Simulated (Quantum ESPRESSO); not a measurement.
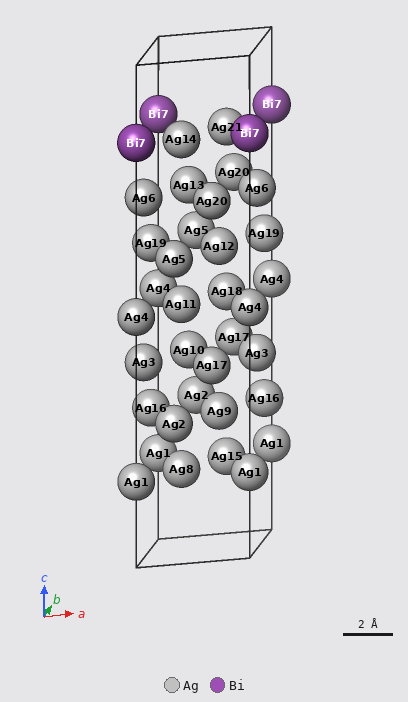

Fig. 1: The structure as given in the input (spheres-only view of the cell of the calculation, with the vacuum cut short, seen slightly off an axis; atoms are numbered from 1 in the order of the input).

**Relax calculation, with input and output: Ag20Bi (part 1 of 3)**

System: Ag20Bi (slab, 21 atoms in the cell).
Method: Kohn-Sham DFT of a periodic cell, PBE, GBRV 1.5 PBE (Quantum ESPRESSO 7.5).

The run did not end well.

## The input
```
&CONTROL
  calculation = 'relax'
  prefix = 'pwscf'
  outdir = './tmp'
  pseudo_dir = './pseudo'
  tprnfor = .true.
  disk_io = 'low'
  nstep = 40
  forc_conv_thr = 0.0004
  etot_conv_thr = 1d-05
/
&SYSTEM
  ibrav = 0
  nat = 21
  ntyp = 2
  ecutwfc = 56
  ecutrho = 448
  nbnd = 241
  occupations = 'smearing'
  smearing = 'fd'
  degauss = 0.00367493
/
&ELECTRONS
  conv_thr = 4.2d-09
  electron_maxstep = 120
  mixing_beta = 0.5
/
&IONS
  ion_dynamics = 'bfgs'
/
ATOMIC_SPECIES
Ag   107.8682 ag_pbe_v1.4.uspp.F.UPF
Bi   208.9804 bi_pbe_v1.uspp.F.UPF
CELL_PARAMETERS angstrom
   4.3168868991    2.4923558133    0.0000000000
   0.0000000000    4.9847116266    0.0000000000
   0.0000000000    0.0000000000   26.0988935736
ATOMIC_POSITIONS crystal
Ag     0.0000000000    0.0000000000    0.2298948031
Ag     0.3333333333    0.0000000000    0.3199298688
Ag     0.0000000000    0.3333333333    0.4099649344
Ag     0.0000000000    0.0000000000    0.5000000000
Ag     0.3333333333    0.0000000000    0.5900350656
Ag     0.0000000000    0.3333333333    0.6800701312
Bi     0.0000000000    0.0000000000    0.7854315171
Ag     0.3333333333    0.3333333333    0.2298948031
Ag     0.6666666667    0.3333333333    0.3199298688
Ag     0.3333333333    0.6666666667    0.4099649344
Ag     0.3333333333    0.3333333333    0.5000000000
Ag     0.6666666667    0.3333333333    0.5900350656
Ag     0.3333333333    0.6666666667    0.6800701312
Ag     0.3333333333    0.3333333333    0.7701051969
Ag     0.6666666667    0.6666666667    0.2298948031
Ag     0.0000000000    0.6666666667    0.3199298688
Ag     0.6666666667    0.0000000000    0.4099649344
Ag     0.6666666667    0.6666666667    0.5000000000
Ag     0.0000000000    0.6666666667    0.5900350656
Ag     0.6666666667    0.0000000000    0.6800701312
Ag     0.6666666667    0.6666666667    0.7701051969
K_POINTS automatic
7 7 1 0 0 0
```

Run as:
```bash
OMP_NUM_THREADS=1 mpirun -n 8 pw.x -nk 2 -in pw.in > pw.out
```

## The program's output
```
This program is part of the open-source Quantum ESPRESSO suite
     for quantum simulation of materials; please cite
         "P. Giannozzi et al., J. Phys.:Condens. Matter 21 395502 (2009);
         "P. Giannozzi et al., J. Phys.:Condens. Matter 29 465901 (2017);
         "P. Giannozzi et al., J. Chem. Phys. 152 154105 (2020);
          URL
     in publications or presentations arising from this work. More details at

     Message from routine setup:
     using ibrav=0 with symmetry is DISCOURAGED, use correct ibrav instead

     K-points division:     npool     =       2
     Subspace diagonalization in iterative solution of the eigenvalue problem:
     one sub-group per band group will be used
     scalapack distributed-memory algorithm (size of sub-group:  2*  2 procs)

     --------------------
     sticks:   dense  smooth     PW     G-vecs:    dense   smooth      PW
     Min         681     342     94               151699    53660    8034
     Max         682     343     95               151722    53685    8057
     Sum        2725    1369    379               606837   214675   32195

     Using Slab Decomposition

     bravais-lattice index     =            0
     lattice parameter (alat)  =       9.4197  a.u.
     unit-cell volume          =    3789.9145 (a.u.)^3
     number of atoms/cell      =           21
     number of atomic types    =            2
     number of electrons       =       395.00
     number of Kohn-Sham states=          241
     kinetic-energy cutoff     =      56.0000  Ry
     charge density cutoff     =     448.0000  Ry
     scf convergence threshold =      4.2E-09
     mixing beta               =       0.5000
     number of iterations used =            8  plain     mixing
     energy convergence thresh.=      1.0E-05
     force convergence thresh. =      4.0E-04
     Exchange-correlation= SLA  PW   PBE  PBE
                           (   1   4   3   4   0   0   0)
     nstep                     =           40

     celldm(1)=   9.419740  celldm(2)=   0.000000  celldm(3)=   0.000000
     celldm(4)=   0.000000  celldm(5)=   0.000000  celldm(6)=   0.000000

     crystal axes: (cart. coord. in units of alat)
               a(1) = (   0.866025   0.500000   0.000000 )
               a(2) = (   0.000000   1.000000   0.000000 )
               a(3) = (   0.000000   0.000000   5.235788 )

     reciprocal axes: (cart. coord. in units 2 pi/alat)
               b(1) = (  1.154701  0.000000  0.000000 )
               b(2) = ( -0.577350  1.000000  0.000000 )
               b(3) = (  0.000000  0.000000  0.190993 )

     PseudoPot. # 1 for Ag read from file:
     ag_pbe_v1.4.uspp.F.UPF
     Pseudo is Ultrasoft + core correction, Zval = 19.0
     Generated by new atomic code, or converted to UPF format
     Using radial grid of  887 points,  6 beta functions with:
                l(1) =   0
                l(2) =   0
                l(3) =   1
                l(4) =   1
                l(5) =   2
                l(6) =   2
     Q(r) pseudized with  6 coefficients,  rinner =    1.300   1.300   1.300
                                                       1.300   1.300

     PseudoPot. # 2 for Bi read from file:
     bi_pbe_v1.uspp.F.UPF
     Pseudo is Ultrasoft + core correction, Zval = 15.0
     Generated by new atomic code, or converted to UPF format
     Using radial grid of  899 points,  6 beta functions with:
                l(1) =   0
                l(2) =   0
                l(3) =   1
                l(4) =   1
                l(5) =   2
                l(6) =   2
     Q(r) pseudized with  6 coefficients,  rinner =    1.000   1.000   1.000
                                                       1.000   1.000

     atomic species   valence    mass     pseudopotential
     Ag               19.00   107.86820     Ag( 1.00)
     Bi               15.00   208.98040     Bi( 1.00)

      6 Sym. Ops. (no inversion) found

   Cartesian axes

     site n.     atom                  positions (alat units)
         1        Ag     tau(   1) = (   0.0000000   0.0000000   1.2036805  )
         2        Ag     tau(   2) = (   0.2886751   0.1666667   1.6750850  )
         3        Ag     tau(   3) = (   0.0000000   0.3333333   2.1464895  )
         4        Ag     tau(   4) = (   0.0000000   0.0000000   2.6178940  )
         5        Ag     tau(   5) = (   0.2886751   0.1666667   3.0892985  )
         6        Ag     tau(   6) = (   0.0000000   0.3333333   3.5607031  )
         7        Bi     tau(   7) = (   0.0000000   0.0000000   4.1123530  )
         8        Ag     tau(   8) = (   0.2886751   0.5000000   1.2036805  )
         9        Ag     tau(   9) = (   0.5773503   0.6666667   1.6750850  )
        10        Ag     tau(  10) = (   0.2886751   0.8333333   2.1464895  )
        11        Ag     tau(  11) = (   0.2886751   0.5000000   2.6178940  )
        12        Ag     tau(  12) = (   0.5773503   0.6666667   3.0892985  )
        13        Ag     tau(  13) = (   0.2886751   0.8333333   3.5607031  )
        14        Ag     tau(  14) = (   0.2886751   0.5000000   4.0321076  )
        15        Ag     tau(  15) = (   0.5773503   1.0000000   1.2036805  )
        16        Ag     tau(  16) = (   0.0000000   0.6666667   1.6750850  )
        17        Ag     tau(  17) = (   0.5773503   0.3333333   2.1464895  )
        18        Ag     tau(  18) = (   0.5773503   1.0000000   2.6178940  )
        19        Ag     tau(  19) = (   0.0000000   0.6666667   3.0892985  )
        20        Ag     tau(  20) = (   0.5773503   0.3333333   3.5607031  )
        21        Ag     tau(  21) = (   0.5773503   1.0000000   4.0321076  )

     number of k points=     8  Fermi-Dirac smearing, width (Ry)=  0.0037
                       cart. coord. in units 2pi/alat
        k(    1) = (   0.0000000   0.0000000   0.0000000), wk =   0.0408163
        k(    2) = (  -0.0824786   0.1428571   0.0000000), wk =   0.2448980
        k(    3) = (  -0.1649572   0.2857143   0.0000000), wk =   0.2448980
        k(    4) = (  -0.2474358   0.4285714   0.0000000), wk =   0.2448980
        k(    5) = (   0.0000000   0.2857143   0.0000000), wk =   0.2448980
        k(    6) = (  -0.0824786   0.4285714   0.0000000), wk =   0.4897959
        k(    7) = (   0.4123930  -0.4285714   0.0000000), wk =   0.2448980
        k(    8) = (   0.5773503  -0.4285714   0.0000000), wk =   0.2448980

     Dense  grid:   606837 G-vectors     FFT dimensions: (  64,  64, 360)

     Smooth grid:   214675 G-vectors     FFT dimensions: (  45,  45, 240)

     Initial potential from superposition of free atoms

     starting charge     383.9990, renormalised to     395.0000

     negative rho (up, down):  4.346E-02 0.000E+00
     Starting wfcs are  269 randomized atomic wfcs

     Self-consistent Calculation

     iteration #  1     ecut=    56.00 Ry     beta= 0.50
     Davidson diagonalization with overlap
     ethr =  1.00E-02,  avg # of iterations =  6.4

     negative rho (up, down):  5.413E-02 0.000E+00

     total energy              =   -3787.29334588 Ry
     estimated scf accuracy    <    3147.27258047 Ry

     iteration #  2     ecut=    56.00 Ry     beta= 0.50
     Davidson diagonalization with overlap
     c_bands:  1 eigenvalues not converged
     ethr =  1.00E-02,  avg # of iterations = 35.6

     negative rho (up, down):  4.972E-02 0.000E+00

     total energy              =   -5393.86316933 Ry
     estimated scf accuracy    <   64138.52127342 Ry

     iteration #  3     ecut=    56.00 Ry     beta= 0.50
     Davidson diagonalization with overlap
     ethr =  1.00E-02,  avg # of iterations = 25.6

     negative rho (up, down):  4.738E-02 0.000E+00

     total energy              =   -5658.11130540 Ry
     estimated scf accuracy    <   28135.46915230 Ry

     iteration #  4     ecut=    56.00 Ry     beta= 0.50
     Davidson diagonalization with overlap
     ethr =  1.00E-02,  avg # of iterations = 26.6

     negative rho (up, down):  4.577E-02 0.000E+00

     total energy              =   -5907.99050831 Ry
     estimated scf accuracy    <   31688.84924216 Ry

     iteration #  5     ecut=    56.00 Ry     beta= 0.50
     Davidson diagonalization with overlap
     ethr =  1.00E-02,  avg # of iterations = 16.6

     negative rho (up, down):  4.147E-02 0.000E+00

     total energy              =   -6101.90090363 Ry
     estimated scf accuracy    <    4133.04396402 Ry

     iteration #  6     ecut=    56.00 Ry     beta= 0.50
     Davidson diagonalization with overlap
     ethr =  1.00E-02,  avg # of iterations = 10.8

     negative rho (up, down):  3.609E-02 0.000E+00

     total energy              =   -5700.43350920 Ry
     estimated scf accuracy    <    7171.45069539 Ry

     iteration #  7     ecut=    56.00 Ry     beta= 0.50
     Davidson diagonalization with overlap
     ethr =  1.00E-02,  avg # of iterations = 15.4

     negative rho (up, down):  1.280E-02 0.000E+00

     total energy              =   -5995.13588043 Ry
     estimated scf accuracy    <   23171.58883999 Ry

     iteration #  8     ecut=    56.00 Ry     beta= 0.50
     Davidson diagonalization with overlap
     ethr =  1.00E-02,  avg # of iterations = 13.4

     negative rho (up, down):  1.499E-04 0.000E+00

     total energy              =   -6111.91753117 Ry
     estimated scf accuracy    <    1755.26924209 Ry

     iteration #  9     ecut=    56.00 Ry     beta= 0.50
     Davidson diagonalization with overlap
     ethr =  1.00E-02,  avg # of iterations =  6.1

     negative rho (up, down):  1.034E-02 0.000E+00

     total energy              =   -6109.44733670 Ry
     estimated scf accuracy    <     227.50926773 Ry

     iteration # 10     ecut=    56.00 Ry     beta= 0.50
     Davidson diagonalization with overlap
     ethr =  1.00E-02,  avg # of iterations =  4.4

     negative rho (up, down):  6.904E-02 0.000E+00

     total energy              =   -6120.59123841 Ry
     estimated scf accuracy    <     124.31350239 Ry

[... 161 further cycles ...]
     iteration # 17     ecut=    56.00 Ry     beta= 0.50
     Davidson diagonalization with overlap
     ethr =  7.94E-13,  avg # of iterations =  1.0

     negative rho (up, down):  4.369E-02 0.000E+00

     End of self-consistent calculation

          k = 0.0000 0.0000 0.0000 ( 26829 PWs)   bands (ev):

   -82.3075 -82.2983 -82.2714 -82.2635 -82.2565 -82.2525 -82.2525 -82.2497
   -82.2401 -82.2358 -82.2358 -82.2223 -82.2184 -82.2089 -82.2089 -82.2047
   -82.2047 -81.9687 -81.9580 -81.9392 -45.8288 -45.8288 -45.7993 -45.7824
   -45.7824 -45.7786 -45.7768 -45.7741 -45.7741 -45.7680 -45.7673 -45.7673
   -45.7600 -45.7599 -45.7599 -45.7538 -45.7500 -45.7500 -45.7465 -45.7406
   -45.7361 -45.7361 -45.7329 -45.7329 -45.7314 -45.7244 -45.7191 -45.7052
   -45.7042 -45.6954 -45.6954 -45.6936 -45.6891 -45.6850 -45.6850 -45.6767
   -45.6767 -45.6687 -45.6687 -45.6663 -45.6663 -45.6641 -45.6552 -45.6552
   -45.6519 -45.6519 -45.6415 -45.6304 -45.6304 -45.6275 -45.6275 -45.4817
   -45.4817 -45.4690 -45.4690 -45.4119 -45.4006 -45.3828 -45.3828 -45.3790
   -12.9444 -12.9294 -12.9294 -12.9121 -12.9121  -1.3742   2.1250   2.6212
     3.1857   3.3632   3.4131   3.6861   4.0639   4.0639   4.0695   4.0749
     4.0864   4.0864   4.2441   4.2832   4.2932   4.2932   4.3315   4.3315
     4.4735   4.4735   4.4861   4.5184   4.5184   4.5244   4.5711   4.5711
     4.6482   4.6482   4.7371   4.7645   4.7875   4.8180   4.8180   4.8229
     4.8339   4.8774   4.9597   4.9597   4.9731   4.9950   4.9950   5.0284
     5.0284   5.0510   5.0510   5.0787   5.0796   5.0796   5.0843   5.1118
     5.1118   5.1220   5.1220   5.1469   5.1469   5.2223   5.2223   5.3421
     5.3889   5.3889   5.4006   5.4006   5.5038   5.5038   5.5343   5.5343
     5.6134   5.8554   5.8554   5.8631   5.8721   5.8721   5.8784   5.9092
     5.9092   5.9241   5.9259   5.9871   5.9871   5.9970   5.9970   6.0221
     6.0221   6.1688   6.1688   6.3092   6.3863   6.3863   6.5074   6.5172
     6.5230   6.5230   6.5843   6.5843   6.6145   6.6145   6.6592   6.6691
     6.6691   6.6714   6.6793   6.7029   6.7029   6.7401   6.7401   7.9823
     9.4951   9.8451  10.7230  10.7230  11.5064  12.6842  12.6842  13.0947
    13.1025  13.1164  13.1164  13.1600  13.1600  13.3413  13.3550  13.5968
    13.5968  13.6637  13.9370  13.9370  14.0167  14.2674  14.2674  14.2772
    14.5006  14.7432  14.7432  14.8075  14.8787  15.1146  15.1146  15.5958
    15.7727  15.7727  15.8836  16.1639  16.4450  16.4736  16.5764  16.5764
    17.1267  17.6007  17.6007  18.2289  18.2289  18.2497  18.4545  18.6148
    18.6148

          k =-0.0825 0.1429 0.0000 ( 26827 PWs)   bands (ev):

   -82.3071 -82.2987 -82.2705 -82.2629 -82.2571 -82.2530 -82.2528 -82.2490
   -82.2404 -82.2362 -82.2360 -82.2215 -82.2176 -82.2094 -82.2092 -82.2052
   -82.2050 -81.9680 -81.9584 -81.9394 -45.8296 -45.8264 -45.7981 -45.7943
   -45.7897 -45.7862 -45.7852 -45.7751 -45.7712 -45.7693 -45.7666 -45.7657
   -45.7608 -45.7582 -45.7529 -45.7520 -45.7481 -45.7450 -45.7432 -45.7398
   -45.7385 -45.7320 -45.7311 -45.7286 -45.7145 -45.7124 -45.7097 -45.7069
   -45.7056 -45.6957 -45.6923 -45.6910 -45.6897 -45.6843 -45.6815 -45.6809
   -45.6790 -45.6737 -45.6693 -45.6684 -45.6681 -45.6660 -45.6588 -45.6561
   -45.6536 -45.6523 -45.6423 -45.6383 -45.6344 -45.6326 -45.6295 -45.4933
   -45.4894 -45.4551 -45.4530 -45.4113 -45.4010 -45.3910 -45.3849 -45.3793
   -12.9441 -12.9297 -12.9294 -12.9124 -12.9117  -1.3073   2.3119   2.7986
     3.3519   3.4871   3.5525   3.8070   3.8312   3.9456   3.9482   4.0148
     4.0628   4.1111   4.1337   4.1544   4.1980   4.2195   4.2971   4.3281
     4.3419   4.3872   4.4068   4.4119   4.4719   4.5114   4.5519   4.5607
     4.6065   4.6167   4.6425   4.6558   4.7172   4.7789   4.7836   4.8090
     4.8657   4.8842   4.8930   4.9043   4.9764   5.0003   5.0023   5.0368
     5.0506   5.0620   5.0799   5.0908   5.1054   5.1400   5.1688   5.1806
     5.1875   5.1949   5.2338   5.2413   5.2597   5.3064   5.3273   5.3500
     5.3826   5.4134   5.4399   5.4520   5.4850   5.4983   5.5939   5.6507
     5.6675   5.7441   5.7669   5.8010   5.8511   5.8562   5.8820   5.8854
     5.9131   5.9393   5.9636   6.0046   6.0329   6.0569   6.0659   6.0711
     6.1463   6.2092   6.2241   6.2384   6.2799   6.3179   6.3624   6.4215
     6.5077   6.5198   6.5269   6.5906   6.6252   6.6474   6.6498   6.6849
     6.7289   6.7326   6.7618   6.7799   6.7919   6.8705   7.2802   8.4102
     9.1381   9.8735  10.1017  10.7400  10.8473  11.2072  11.5679  11.8912
    11.9929  12.0423  12.2468  12.5476  12.7666  12.9910  13.3239  13.4298
    13.6325  13.8893  14.0550  14.1706  14.2857  14.5572  14.6539  14.7549
    15.0103  15.0205  15.1655  15.4564  15.5392  15.6538  15.7221  15.8807
    16.1018  16.2826  16.3124  16.4064  16.9199  16.9492  17.0846  17.2894
    17.3681  17.6368  17.9877  18.1313  18.4217  18.4575  18.6243  18.7225
    18.8457

          k =-0.1650 0.2857 0.0000 ( 26788 PWs)   bands (ev):
```

Timing: the PBE relaxation behind this (21 atoms in its input) was stopped at its time limit after 2.7 h of wall time on 8 MPI ranks of Intel Xeon Platinum 8375C (Ice Lake). The host was shared with other jobs, which can slow a run.
